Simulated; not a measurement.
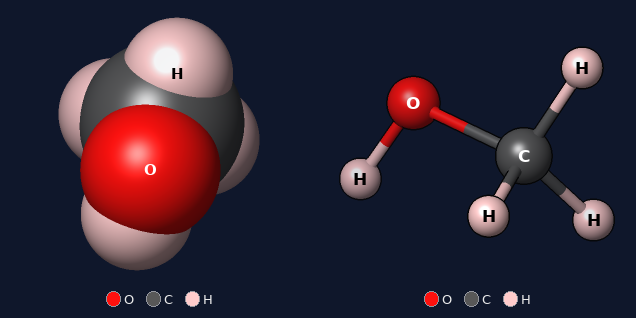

The same structure drawn twice, from different directions.

> Which formula does it have?

CH4O, 6 atoms: 1 carbon, 4 hydrogen and 1 oxygen.

> How many atoms are distinct by symmetry?

5: 1 O, 1 C, 1 H, 2 H, 1 H.

More results for the same structure follow; atom numbers are the same in all pictures, views and colours differ. The geometry was computed by an optimisation with PBE0-D4/def2-TZVP.

Thermal motion

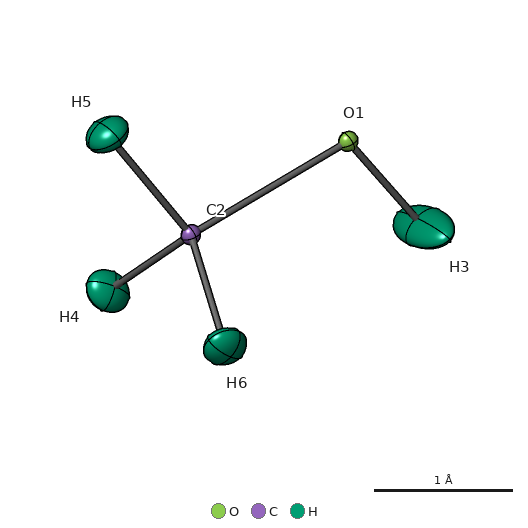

Displacement ellipsoids at the 50 % level, from the internal vibrations of the free molecule (harmonic, no overall translation or rotation; no half-axis is drawn under 0.075 Å). Vibrations computed with RKS PBE0-D4/def2-TZVP. Temperature: 298 K.

Give the displacement parameters, one line for each set of equivalent atoms.

```
  atom  U_eq (Å²)   rms amplitudes (Å)
    O1    0.00031  0.009, 0.020, 0.022
    C2    0.00044  0.017, 0.017, 0.027
    H3     0.0268  0.064, 0.111, 0.253
H4, H6     0.0095  0.072, 0.103, 0.112
    H5     0.0101  0.072, 0.107, 0.117
```

Dipole moment

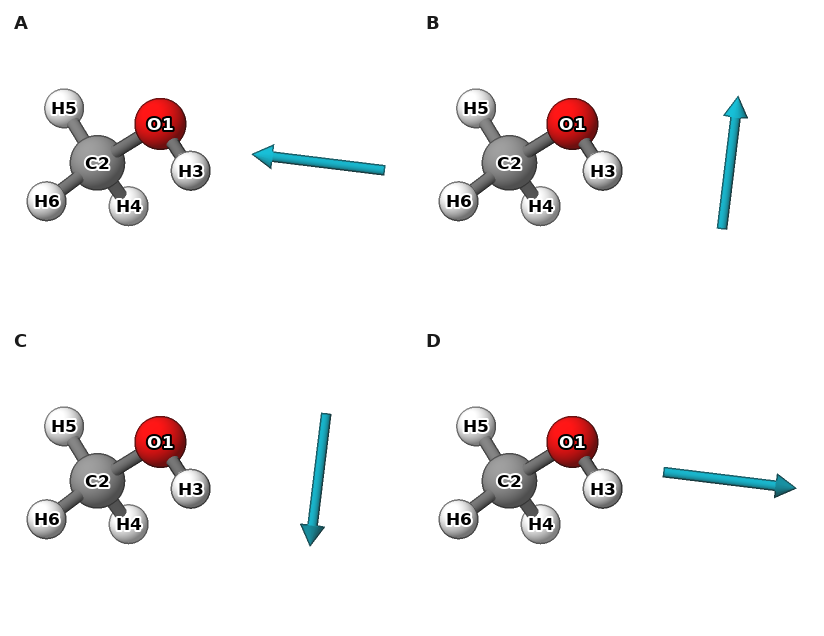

The same molecule four times, each with an arrow. Level of theory: RKS PBE0-D4/def2-TZVP.

> Which arrow points along the dipole moment, from the negative to the positive end?

C. The dipole moment is 1.67 D; it points from the side of O1, H5 to the side of H4, H6 (the outermost atoms at the two ends).

Charges

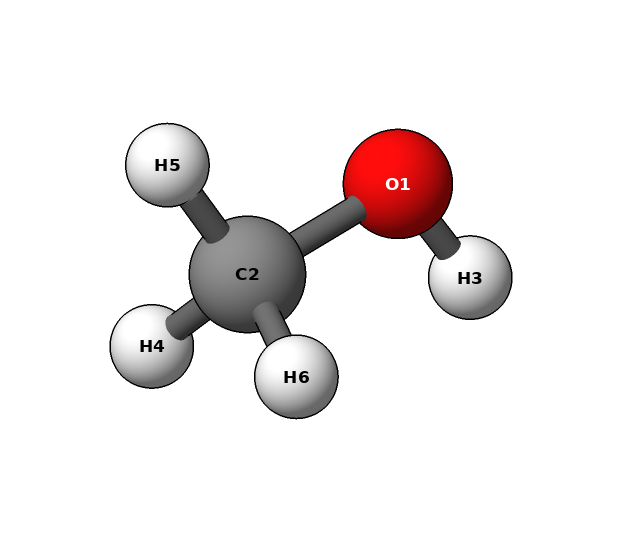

The questions are on Mulliken charges. Level of theory: RKS PBE0-D4/def2-TZVP.

> Which atom carries the highest charge (most positive or least negative)?

H3 (0.31 e).

> And the lowest?

O1 (−0.46 e).

List the Mulliken charges.

```json
{"atom": "O1", "value (e)": "−0.46"}
{"atom": "C2", "value (e)": "−0.19"}
{"atom": "H3", "value (e)": "0.31"}
{"atom": "H4", "value (e)": "0.11"}
{"atom": "H5", "value (e)": "0.13"}
{"atom": "H6", "value (e)": "0.11"}
```

Vibrations

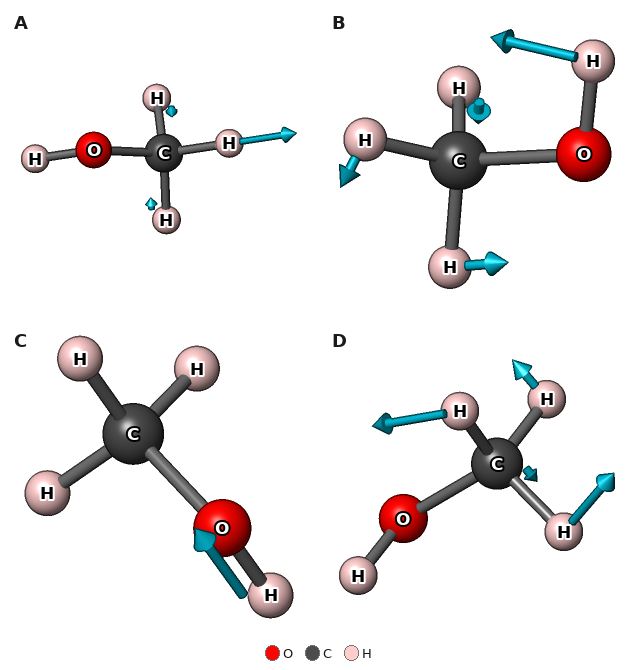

4 normal modes of one molecule or complex, as arrows. Harmonic vibrations computed with RKS PBE0-D4/def2-TZVP at a stationary point of the same level.

> Match the panels to the wavenumbers 1174 cm⁻¹, 1374 cm⁻¹, 3131 cm⁻¹, 3879 cm⁻¹.

A: 3131 cm⁻¹, C–H stretching
B: 1374 cm⁻¹, C–O–H bending
C: 3879 cm⁻¹, O–H stretching
D: 1174 cm⁻¹, H–C–O bending

Mulliken values depend strongly on the basis set and can even reverse the polarity of a bond.

Wall-clock times with 6 atoms in the input: PBE0-D4/def2-TZVP relaxation, 13 s; PBE0-D4/def2-TZVP vibrational analysis, 34 s. They ran on 4 threads of AMD EPYC. Launch command: `dft run in.yaml --threads 4 --pin off --events-out ev --progress --plain --max-ram 9574MiB`. Each time covers all that its run computed. The hosts were shared, and the program was a development build.
